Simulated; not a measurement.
**F3HOZr: molecular dynamics**

The plan is to follow the molecule's vibrations and see whether its bonds hold. The start is relaxed first. Runs: 100 steps of 0.25 fs under a Langevin thermostat at 2000 K; 100 steps of 0.5 fs at constant energy, with velocities drawn for 500 K; 100 steps of 0.5 fs under a Nosé-Hoover thermostat at 300 K.

Method: RKS PBE-D4/def2-SVP.

### 1 Starting point

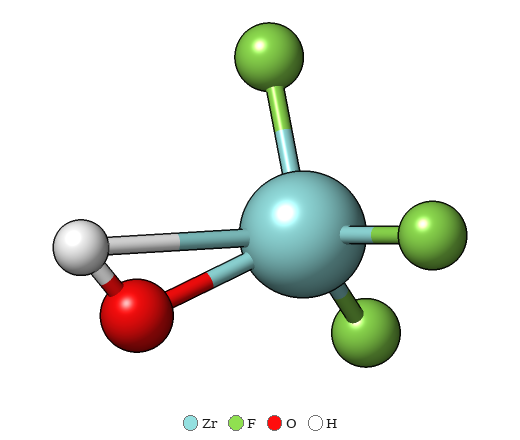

The starting structure, seen from a chosen angle (zirconium light teal, fluorine green, oxygen red, hydrogen white).

Coordinates:

```xyz
6

Zr    0.0000    0.0000    0.0000
F     0.0000    0.0000    1.9800
O     1.9520    0.0000   -0.6893
H     2.2684   -0.9521   -0.8060
F    -0.9326    1.6157   -0.6593
F    -0.9326   -1.6157   -0.6593
```

### 2 Preparing the start

input.yaml reads:

```yaml
crystal:
  periodic: [false, false, false]
  atoms:
    - { symbol: Zr, position_ang: [0.0, 0.0, 0.0] }
    - { symbol: F, position_ang: [0.0, 0.0, 1.98] }
    - { symbol: O, position_ang: [1.952, 0.0, -0.6893] }
    - { symbol: H, position_ang: [2.2684, -0.9521, -0.806] }
    - { symbol: F, position_ang: [-0.9326, 1.6157, -0.6593] }
    - { symbol: F, position_ang: [-0.9326, -1.6157, -0.6593] }
basis:
  gaussian: { orbitals: def2-SVP }
hamiltonian:
  xc: pbe
  dispersion: d4
relax:
  f_tol: 0.02
  max_steps: 40
```

Started as:

```sh
dft run input.yaml --threads 1 --pin off --max-ram 2048MiB --backend cpu --events-out ev --progress --plain --runs-dir out
```

Standard output (excerpt; [...] marks lines left out):

```text
Warning: RAYON_NUM_THREADS=1 ignored (pool sized by the plan → 1); use --threads N
[...]
Functional definition: PBE
[...]
923 factors; their error is unknown
[...]
mean field -11485.43572898 eV, -422.0819779320 hartree, gradient 4.6e-5 eV, S^2 0.000000; 0 other end points of the search recorded, 0 dependent functions left out
[...]
reference -11485.43580625 eV, -422.0819807716 hartree; 24, 24 occupied and 68, 68 virtual orbitals, 923 factors
relax step   1: F+E_penalty+E_count = -11485.53299707 eV  Δ(F+E_penalty+E_count) = +0.000e0 eV  max|allowed force component| = 1.908e0 eV/Å  Δτ_max = 0.0000 Å  (27 SCF iters, accepted)
[...]
relax step   3: F+E_penalty+E_count = -11485.93587920 eV  Δ(F+E_penalty+E_count) = -4.780e-2 eV  max|allowed force component| = 4.652e-1 eV/Å  Δτ_max = 0.0639 Å  (26 SCF iters, accepted)
[...]
relax step   5: F+E_penalty+E_count = -11485.98499400 eV  Δ(F+E_penalty+E_count) = -1.729e-2 eV  max|allowed force component| = 1.177e0 eV/Å  Δτ_max = 0.1950 Å  (32 SCF iters, accepted)
[...]
relax step   7: F+E_penalty+E_count = -11486.03955143 eV  Δ(F+E_penalty+E_count) = -4.822e-2 eV  max|allowed force component| = 2.154e-1 eV/Å  Δτ_max = 0.1297 Å  (30 SCF iters, accepted)
[...]
relax step   8: F+E_penalty+E_count = -11486.04240205 eV  Δ(F+E_penalty+E_count) = -2.851e-3 eV  max|allowed force component| = 3.883e-2 eV/Å  Δτ_max = 0.0538 Å  (27 SCF iters, accepted)
[...]
relax step   9: F+E_penalty+E_count = -11486.04252849 eV  Δ(F+E_penalty+E_count) = -1.264e-4 eV  max|allowed force component| = 1.183e-3 eV/Å  Δτ_max = 0.0110 Å  (23 SCF iters, accepted)
923 factors; their error is unknown
mean field -11485.93988500 eV, -422.1005053239 hartree, gradient 8.8e-5 eV, S^2 0.000000; 1 other end points of the search recorded, 0 dependent functions left out
[...]
reference -11485.93995946 eV, -422.1005080606 hartree; 24, 24 occupied and 68, 68 virtual orbitals, 923 factors
Total energy: -11486.04260296 eV, -422.1042801394 hartree
Atom 0 at    -0.049899    -0.088235     0.017375 Å, force    -0.000055     0.000026     0.000057 eV/Å
Atom 1 at    -0.054342    -0.000079     1.933028 Å, force    -0.000023    -0.000054    -0.001183 eV/Å
Atom 2 at     1.733804    -0.368843    -0.612514 Å, force    -0.000957    -0.000614     0.000228 eV/Å
Atom 3 at     2.634430    -0.514870    -0.931121 Å, force     0.000206     0.001021     0.000057 eV/Å
Atom 4 at    -0.736668     1.556132    -0.691160 Å, force     0.000854    -0.001035     0.000352 eV/Å
Atom 5 at    -1.172126    -1.536205    -0.549509 Å, force    -0.000024     0.000657     0.000490 eV/Å
Dipole moment:     0.531288    -0.085030    -0.187780 e Å
```

Wall time 52 s (1 thread of Arm Neoverse N1, shared host); peak memory 0.13 GiB.

Relaxation path:

```tsv
step	energy from step 1 (eV)	largest force component (eV/Å)
1	0.0000	1.9082
2	-0.3551	1.1440
3	-0.4029	0.4652
4	-0.4347	0.4149
5	-0.4520	1.1774
6	-0.4583	0.5353
7	-0.5066	0.2154
8	-0.5094	0.0388
9	-0.5095	0.0012
```

Step 1 is the start.

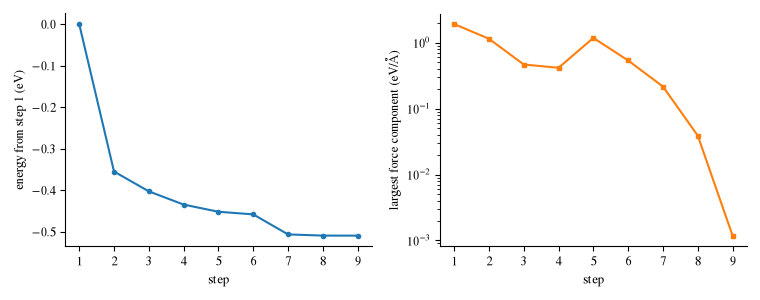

How energy and force went from step to step.

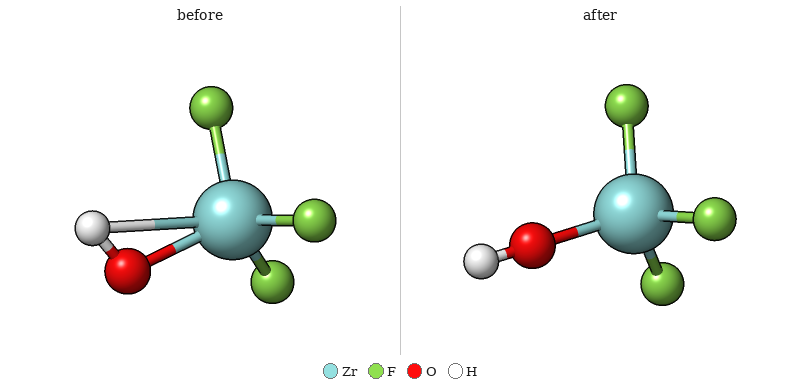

Before and after, at one scale.

After: Bond lengths: Zr1–F2 1.918 Å, Zr1–O3 1.912 Å, O3–H4 0.966 Å, Zr1–F5 1.918 Å, Zr1–F6 1.918 Å. Angles: F2–Zr1–O3 109.8°, F2–Zr1–F5 109.2°, F2–Zr1–F6 109.2°, O3–Zr1–F5 109.8°, O3–Zr1–F6 109.7°, F5–Zr1–F6 109.2°, Zr1–O3–H4 179.7°.

### 3 Run 1

100 steps of 0.25 fs under a Langevin thermostat at 2000 K, from the relaxed start.

input.yaml reads:

```yaml
crystal:
  periodic: [false, false, false]
  atoms:
    - { symbol: Zr, position_ang: [-0.049899, -0.088235, 0.017375] }
    - { symbol: F, position_ang: [-0.054342, -7.9e-05, 1.933028] }
    - { symbol: O, position_ang: [1.733804, -0.368843, -0.612514] }
    - { symbol: H, position_ang: [2.63443, -0.51487, -0.931121] }
    - { symbol: F, position_ang: [-0.736668, 1.556132, -0.69116] }
    - { symbol: F, position_ang: [-1.172126, -1.536205, -0.549509] }
basis:
  gaussian: { orbitals: def2-SVP }
hamiltonian:
  xc: pbe
  dispersion: d4
md:
  timestep: 0.25
  n_steps: 100
  ensemble: nvt_langevin
  temperature: 2000.0
  initial_velocities: maxwell_boltzmann
  seed: 340015
  friction: 0.01
```

Started as:

```sh
dft run input.yaml --threads 1 --pin off --max-ram 2048MiB --backend cpu --events-out ev --progress --plain --runs-dir out
```

Standard output (excerpt; [...] marks lines left out):

```text
Warning: RAYON_NUM_THREADS=1 ignored (pool sized by the plan → 1); use --threads N
[...]
[... 1 set-up line as earlier in the session ...]
[...]
923 factors; their error is unknown
[...]
mean field -11485.93988174 eV, -422.1005052044 hartree, gradient 4.1e-5 eV, S^2 0.000000; 0 other end points of the search recorded, 0 dependent functions left out
[...]
reference -11485.93995610 eV, -422.1005079371 hartree; 24, 24 occupied and 68, 68 virtual orbitals, 923 factors
md step     0: t =     0.00 fs  T =  1666.7 K  F+E_penalty+E_count = -11486.04252525 eV  E_kin = 1.292600 eV  (25 SCF iters)
[...]
md step    12: t =     3.00 fs  T =  1848.9 K  F+E_penalty+E_count = -11485.85165965 eV  E_kin = 1.433960 eV  (25 SCF iters, 3 dispersion substeps)
[...]
md step    24: t =     6.00 fs  T =  2051.7 K  F+E_penalty+E_count = -11485.76555335 eV  E_kin = 1.591220 eV  (28 SCF iters, 3 dispersion substeps)
[...]
md step    36: t =     9.00 fs  T =  1852.2 K  F+E_penalty+E_count = -11485.51811990 eV  E_kin = 1.436508 eV  (28 SCF iters, 3 dispersion substeps)
[...]
md step    48: t =    12.00 fs  T =  1647.1 K  F+E_penalty+E_count = -11485.30907481 eV  E_kin = 1.277409 eV  (28 SCF iters, 3 dispersion substeps)
md step    49: t =    12.25 fs  T =  1700.9 K  F+E_penalty+E_count = -11485.29179175 eV  E_kin = 1.319164 eV  (28 SCF iters, 3 dispersion substeps)
```

### 4 More of the same log: dynamics from the start

The log, continued (excerpt; [...] marks lines left out):

```text
md step    50: t =    12.50 fs  T =  1710.1 K  F+E_penalty+E_count = -11485.27946085 eV  E_kin = 1.326306 eV  (28 SCF iters, 3 dispersion substeps)
[...]
md step    62: t =    15.50 fs  T =  2225.4 K  F+E_penalty+E_count = -11485.39384790 eV  E_kin = 1.725895 eV  (28 SCF iters, 3 dispersion substeps)
[...]
md step    74: t =    18.50 fs  T =  1912.8 K  F+E_penalty+E_count = -11485.29062430 eV  E_kin = 1.483488 eV  (28 SCF iters, 3 dispersion substeps)
[...]
md step    86: t =    21.50 fs  T =  1783.5 K  F+E_penalty+E_count = -11485.30523356 eV  E_kin = 1.383239 eV  (29 SCF iters, 3 dispersion substeps)
[...]
md step    98: t =    24.50 fs  T =  2382.1 K  F+E_penalty+E_count = -11485.35476392 eV  E_kin = 1.847428 eV  (29 SCF iters, 3 dispersion substeps)
[...]
md step    99: t =    24.75 fs  T =  2407.0 K  F+E_penalty+E_count = -11485.36182908 eV  E_kin = 1.866769 eV  (29 SCF iters, 3 dispersion substeps)
[...]
md step   100: t =    25.00 fs  T =  2453.3 K  F+E_penalty+E_count = -11485.36183850 eV  E_kin = 1.902717 eV  (28 SCF iters, 3 dispersion substeps)
Total energy: -11485.36191394 eV, -422.0792652795 hartree
Atom 0 at     0.007904    -0.145747     0.094164 Å, force    -0.294888     0.993576    -2.141375 eV/Å
Atom 1 at    -0.344800     0.166202     1.940723 Å, force     0.238429     0.109715     0.091989 eV/Å
Atom 2 at     2.005345    -0.036216    -0.448869 Å, force    -2.068546     0.148835     1.201225 eV/Å
Atom 3 at     2.204788     0.723657     0.156151 Å, force     0.662400    -0.223314    -0.411508 eV/Å
Atom 4 at    -0.789587     1.329473    -0.966432 Å, force     0.762067    -1.145748     1.121131 eV/Å
Atom 5 at    -1.160490    -1.577251    -0.461752 Å, force     0.700538     0.116936     0.138538 eV/Å
Dipole moment:     0.315507     0.008690     0.296187 e Å
```

Run time: 8.7 min. Hardware: 1 thread of Arm Neoverse N1, shared host; peak memory 0.12 GiB.

### 5 Frames and traces

The trajectory, every 4 steps (energies from step 0):

```tsv
time (fs)	T (K)	potential energy change (meV/atom)
0.0	1667	0.0
1.0	1743	3.9
2.0	1728	14.9
3.0	1849	31.8
4.0	1913	44.4
5.0	1946	47.2
6.0	2052	46.2
7.0	1960	56.3
8.0	1972	74.8
9.0	1852	87.4
10.0	1784	97.3
11.0	1901	107.6
12.0	1647	122.2
13.0	1822	128.5
14.0	2069	125.5
15.0	2211	114.1
16.0	2377	104.9
17.0	2041	114.4
18.0	1941	128.6
19.0	2019	115.3
20.0	2027	102.8
21.0	1909	114.9
22.0	1768	128.6
23.0	1959	127.9
24.0	2430	119.0
25.0	2453	113.4
```

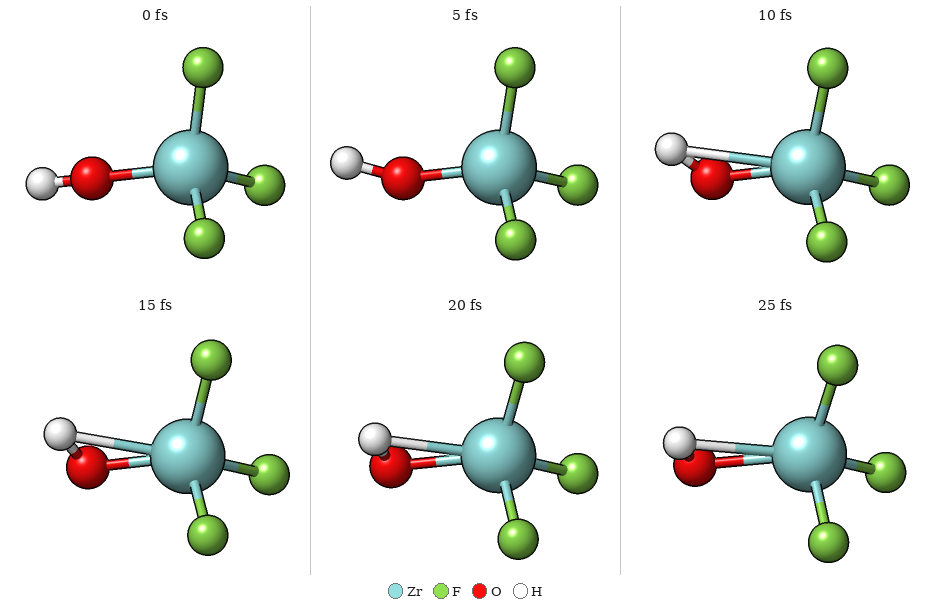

Six frames of the run, seen from a chosen angle. Sticks join atoms within a bonding distance in each frame.

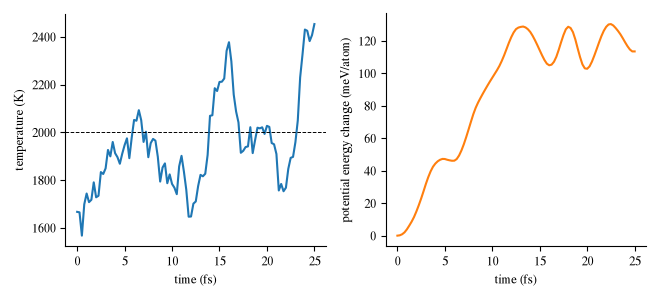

Time series of the run, each on its own scale. The dashed line is the set temperature.

### 6 Positions and forces

Extended XYZ, with forces in eV/Å:

```xyz
6
time_fs=3.0 T=1849 dE=0.1909
Zr   -0.034   -0.084    0.016   -1.774   -0.936    0.535
F    -0.076    0.011    1.938    0.068    0.040   -0.131
O     1.715   -0.342   -0.600    4.285   -0.213   -0.535
H     2.755   -0.367   -0.669   -3.009    0.039    0.129
F    -0.743    1.516   -0.718   -0.133    0.513   -0.193
F    -1.204   -1.548   -0.543    0.562    0.557    0.195
6
time_fs=6.2 T=2048 dE=0.2830
Zr   -0.017   -0.081    0.017   -3.732   -1.798    1.256
F    -0.104    0.029    1.946    0.178    0.076   -0.351
O     1.707   -0.314   -0.588    3.579   -0.045   -0.374
H     2.660   -0.166   -0.360   -0.793   -0.260   -0.441
F    -0.753    1.468   -0.748   -0.287    1.033   -0.426
F    -1.233   -1.557   -0.538    1.055    0.994    0.336
6
time_fs=9.5 T=1787 dE=0.5549
Zr   -0.003   -0.084    0.024   -5.404   -2.229    1.648
F    -0.141    0.047    1.960    0.315    0.101   -0.560
O     1.714   -0.281   -0.571    2.867   -0.442   -1.170
H     2.470    0.053   -0.087    1.119    0.138    0.135
F    -0.762    1.427   -0.780   -0.294    1.147   -0.484
F    -1.245   -1.573   -0.534    1.397    1.286    0.431
6
time_fs=12.5 T=1710 dE=0.7631
Zr    0.008   -0.093    0.034   -5.720   -2.183    1.296
F    -0.182    0.062    1.964    0.396    0.117   -0.536
O     1.742   -0.246   -0.552    4.903    1.130    0.998
H     2.370    0.246    0.125   -0.951   -1.311   -1.879
F    -0.771    1.397   -0.810   -0.166    0.910   -0.344
F    -1.248   -1.580   -0.529    1.537    1.337    0.465
6
time_fs=15.5 T=2225 dE=0.6487
Zr    0.012   -0.107    0.049   -4.893   -1.516    0.240
F    -0.224    0.085    1.963    0.421    0.111   -0.448
O     1.798   -0.197   -0.527    2.424    0.721    0.681
H     2.236    0.377    0.176    0.375   -0.679   -1.008
F    -0.783    1.381   -0.848    0.186    0.187    0.104
F    -1.239   -1.579   -0.510    1.487    1.177    0.431
6
time_fs=18.8 T=1967 dE=0.7251
Zr    0.011   -0.121    0.064   -3.274   -0.774   -0.857
F    -0.268    0.113    1.960    0.399    0.096   -0.372
O     1.875   -0.144   -0.503   -1.073   -2.196   -1.843
H     2.127    0.474    0.133    2.171    2.417    2.152
F    -0.786    1.367   -0.893    0.480   -0.451    0.550
F    -1.218   -1.575   -0.492    1.297    0.908    0.369
6
time_fs=22.0 T=1768 dE=0.7714
Zr    0.006   -0.133    0.081   -1.472    0.198   -1.599
F    -0.308    0.136    1.955    0.324    0.100   -0.170
O     1.943   -0.097   -0.483   -0.601    2.208    2.814
H     2.177    0.677    0.227    0.105   -2.142   -2.186
F    -0.788    1.353   -0.932    0.647   -0.877    0.884
F    -1.193   -1.573   -0.476    0.997    0.513    0.256
6
time_fs=25.0 T=2453 dE=0.6807
Zr    0.008   -0.146    0.094   -0.295    0.994   -2.141
F    -0.345    0.166    1.941    0.238    0.110    0.092
O     2.005   -0.036   -0.449   -2.068    0.149    1.201
H     2.205    0.724    0.156    0.662   -0.223   -0.411
F    -0.790    1.329   -0.966    0.762   -1.146    1.121
F    -1.161   -1.577   -0.462    0.701    0.117    0.139
```

Reading of run 1. Against a set 2000 K the second half averages 2043 K with a spread of 203 K. The bonding pattern survives the run.

### 7 Run 2

100 steps of 0.5 fs at constant energy, with velocities drawn for 500 K, starting from the last frame of an earlier run, with new velocities.

input.yaml reads:

```yaml
crystal:
  periodic: [false, false, false]
  atoms:
    - { symbol: Zr, position_ang: [0.007904, -0.145747, 0.094164] }
    - { symbol: F, position_ang: [-0.3448, 0.166202, 1.940723] }
    - { symbol: O, position_ang: [2.005345, -0.036216, -0.448869] }
    - { symbol: H, position_ang: [2.204788, 0.723657, 0.156151] }
    - { symbol: F, position_ang: [-0.789587, 1.329473, -0.966432] }
    - { symbol: F, position_ang: [-1.16049, -1.577251, -0.461752] }
basis:
  gaussian: { orbitals: def2-SVP }
hamiltonian:
  xc: pbe
  dispersion: d4
md:
  timestep: 0.5
  n_steps: 100
  ensemble: nve
  temperature: 500.0
  initial_velocities: maxwell_boltzmann
  seed: 872680
```

Started as:

```sh
dft run input.yaml --threads 1 --pin off --max-ram 2048MiB --backend cpu --events-out ev --progress --plain --runs-dir out
```

Standard output (excerpt; [...] marks lines left out):

```text
Warning: RAYON_NUM_THREADS=1 ignored (pool sized by the plan → 1); use --threads N
[...]
[... 1 set-up line as earlier in the session ...]
[...]
923 factors; their error is unknown
[...]
mean field -11485.26296022 eV, -422.0756287973 hartree, gradient 3.3e-5 eV, S^2 0.000000; 0 other end points of the search recorded, 0 dependent functions left out
[...]
reference -11485.26303577 eV, -422.0756315736 hartree; 24, 24 occupied and 68, 68 virtual orbitals, 923 factors
md step     0: t =     0.00 fs  T =   500.0 K  F+E_penalty+E_count = -11485.36183500 eV  E_kin = 0.258520 eV  conserved = -11485.10331500 eV  (28 SCF iters)
[...]
md step    12: t =     6.00 fs  T =   762.0 K  F+E_penalty+E_count = -11485.49734659 eV  E_kin = 0.394002 eV  conserved = -11485.10334484 eV  (29 SCF iters, 3 dispersion substeps)
[...]
md step    24: t =    12.00 fs  T =  1130.0 K  F+E_penalty+E_count = -11485.68756022 eV  E_kin = 0.584244 eV  conserved = -11485.10331670 eV  (28 SCF iters, 5 dispersion substeps)
[...]
md step    36: t =    18.00 fs  T =  1191.5 K  F+E_penalty+E_count = -11485.71955696 eV  E_kin = 0.616063 eV  conserved = -11485.10349374 eV  (26 SCF iters, 5 dispersion substeps)
[...]
md step    48: t =    24.00 fs  T =  1133.8 K  F+E_penalty+E_count = -11485.68958056 eV  E_kin = 0.586240 eV  conserved = -11485.10334013 eV  (26 SCF iters, 5 dispersion substeps)
md step    49: t =    24.50 fs  T =  1122.1 K  F+E_penalty+E_count = -11485.68343032 eV  E_kin = 0.580169 eV  conserved = -11485.10326136 eV  (26 SCF iters, 5 dispersion substeps)
```

### 8 The output, continued: dynamics from the last frame of an earlier run

The log, continued (excerpt; [...] marks lines left out):

```text
md step    50: t =    25.00 fs  T =  1117.0 K  F+E_penalty+E_count = -11485.68077415 eV  E_kin = 0.577548 eV  conserved = -11485.10322595 eV  (26 SCF iters, 5 dispersion substeps)
[...]
md step    62: t =    31.00 fs  T =  1162.9 K  F+E_penalty+E_count = -11485.70476138 eV  E_kin = 0.601288 eV  conserved = -11485.10347374 eV  (26 SCF iters, 5 dispersion substeps)
[...]
md step    74: t =    37.00 fs  T =   926.9 K  F+E_penalty+E_count = -11485.58273540 eV  E_kin = 0.479227 eV  conserved = -11485.10350870 eV  (28 SCF iters, 5 dispersion substeps)
[...]
md step    86: t =    43.00 fs  T =   647.7 K  F+E_penalty+E_count = -11485.43798657 eV  E_kin = 0.334862 eV  conserved = -11485.10312478 eV  (29 SCF iters, 5 dispersion substeps)
[...]
md step    99: t =    49.50 fs  T =   843.5 K  F+E_penalty+E_count = -11485.53954408 eV  E_kin = 0.436100 eV  conserved = -11485.10344429 eV  (28 SCF iters, 5 dispersion substeps)
[...]
md step   100: t =    50.00 fs  T =   866.8 K  F+E_penalty+E_count = -11485.55169239 eV  E_kin = 0.448195 eV  conserved = -11485.10349724 eV  (28 SCF iters, 5 dispersion substeps)
Total energy: -11485.55176925 eV, -422.0862423334 hartree
Atom 0 at    -0.048418    -0.101446     0.065591 Å, force     0.716268     1.011457    -1.231388 eV/Å
Atom 1 at    -0.110887     0.173959     1.928121 Å, force    -0.345921     0.051675     0.447807 eV/Å
Atom 2 at     2.001792    -0.154133    -0.074080 Å, force    -2.063748    -0.016246    -0.835945 eV/Å
Atom 3 at     2.256934    -0.120911    -1.026611 Å, force     0.316993    -0.041799     0.366468 eV/Å
Atom 4 at    -0.892211     1.348760    -1.031279 Å, force     0.938110    -1.285961     1.060587 eV/Å
Atom 5 at    -1.021120    -1.672900    -0.499973 Å, force     0.438298     0.280874     0.192471 eV/Å
Dipole moment:     0.179471    -0.058982    -0.257931 e Å
```

It took 8.9 min on 1 thread of Arm Neoverse N1, shared host; peak memory 0.12 GiB.

### 9 What the atoms did

One step in 8; energies are changes from step 0:

```tsv
time (fs)	T (K)	potential energy change (meV/atom)	total energy change (meV/atom)
0.0	500	0.0	0.00
4.0	655	-13.4	-0.01
8.0	886	-33.2	0.00
12.0	1130	-54.3	0.00
16.0	1157	-56.6	0.00
20.0	1206	-60.9	0.00
24.0	1134	-54.6	0.00
28.0	1181	-58.7	-0.04
32.0	1133	-54.6	-0.04
36.0	973	-40.8	-0.03
40.0	756	-22.0	0.01
44.0	646	-12.6	0.03
48.0	765	-22.8	0.02
50.0	867	-31.6	-0.03
```

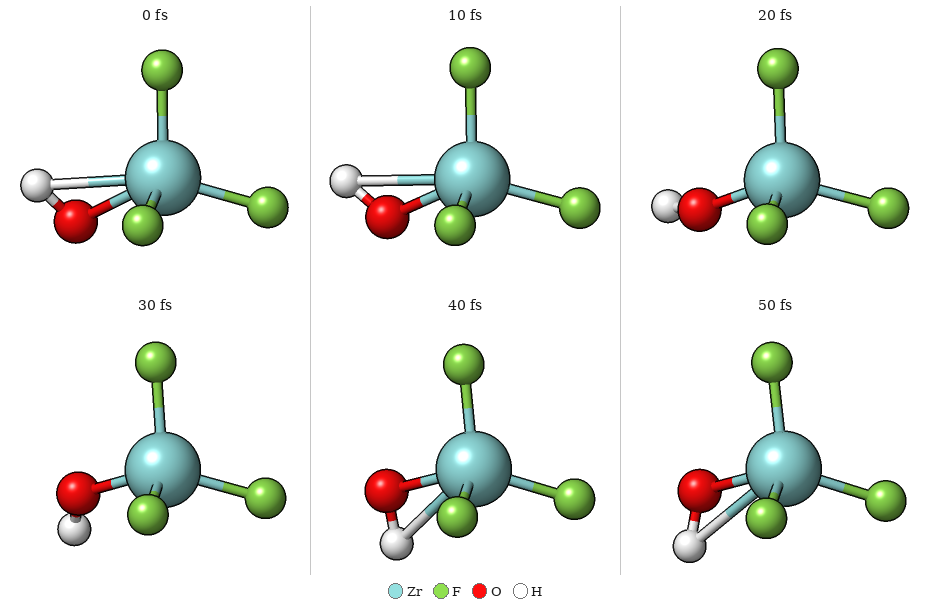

The system at six times, viewed from a chosen angle. Sticks join atoms within a bonding distance in each frame.

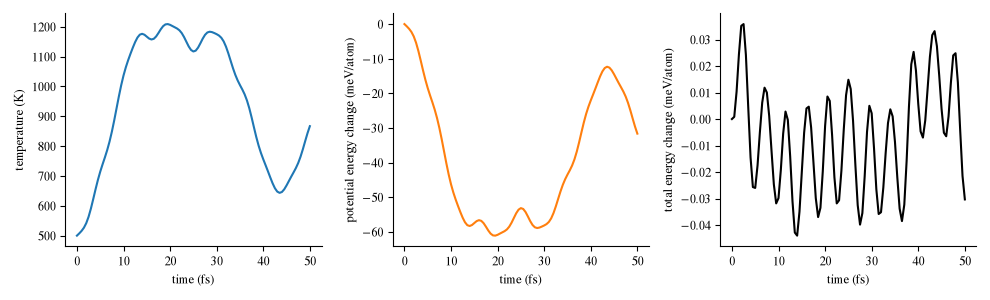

Time series of the run, each on its own scale.

[end of part 1 of 2]
